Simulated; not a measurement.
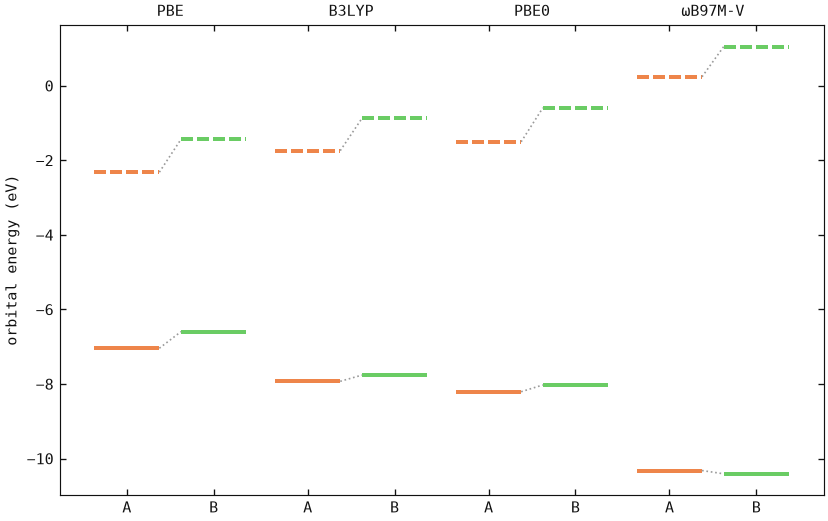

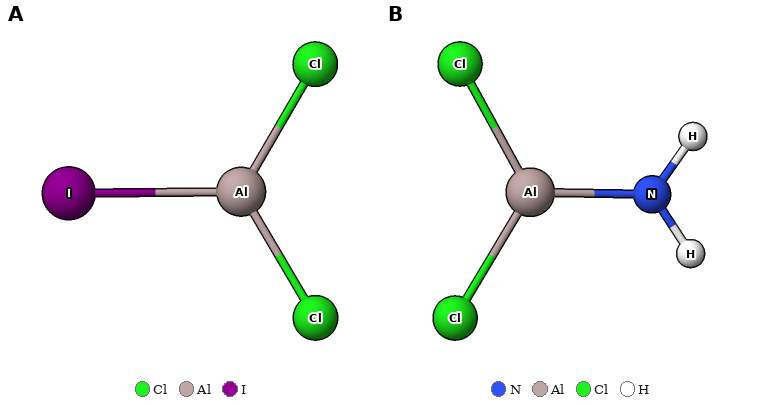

One change: A, AlICl₂ (SMILES [Cl][Al]([Cl])[I]), becomes B, AlNH₂Cl₂ (SMILES [NH2][Al]([Cl])[Cl]). I on Al is replaced by NH₂. HOMO (solid) and LUMO (dashed) computed in def2-TZVPP at PBE0-D4/def2-TZVP geometries, both minima by their frequencies, gas phase. Empty levels above zero depend strongly on the basis.

Question: What does the change do to HOMO and LUMO?

Answer: PBE: the HOMO rises by 0.45 eV, the LUMO rises by 0.89 eV, and the separation goes from 4.72 to 5.16 eV. B3LYP: the HOMO rises by 0.17 eV, the LUMO rises by 0.87 eV, and the separation goes from 6.19 to 6.89 eV. PBE0: the HOMO rises by 0.18 eV, the LUMO rises by 0.91 eV, and the separation goes from 6.70 to 7.43 eV. ωB97M-V: the HOMO falls by 0.09 eV, the LUMO rises by 0.81 eV, and the separation goes from 10.56 to 11.46 eV.

Question: Do the functionals agree on the effect?

Answer: Not on every direction; the HOMO shift lies between −0.09 and 0.45 eV and the LUMO shift between 0.81 and 0.91 eV, while the separations themselves differ by up to 6.3 eV between functionals.

Known limits of this run: core potentials past krypton; spin-orbit coupling is left out, and with I it can shift these values.
